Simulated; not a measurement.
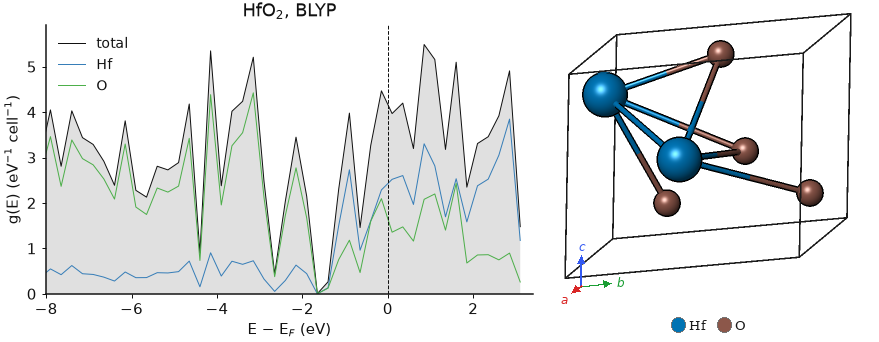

Density of states, beside the structure. Energies are counted from the Fermi level. The partial curves are projected on Löwdin-orthogonalised atomic shells.

Calculation on HfO$_{2}$ (amorphous cell), 6 atoms in the cell; a = 4.40 Å, b = 4.51 Å, c = 3.93 Å, α = 83.95°, β = 95.30°, γ = 104.84°.

Method: DFT with BLYP, PAW plane waves, no spin polarisation, 4×4×5 k mesh, 420 eV cutoff, Fermi-Dirac smearing of 0.1 eV.

Q: Metal or insulator, and how many states lie at the Fermi level?

A: It is a metal. The density of states at the Fermi level is about 4.2 per eV and cell (mean within 0.25 eV), or 0.7 per atom.

Q: What carries the states at the Fermi level?

A: By projected weight, the states within 0.3 eV of the Fermi level are Hf (60 %) and O (40 %).

The atoms aren't at rest in this cell (largest force 4.5 eV/Å), so the relaxed material can differ. Spin-orbit coupling is left out, which matters for Hf.

The run behind this (6 atoms in its input) needed 20 s of wall time on 2 threads (processor not recorded). The program was a development build.
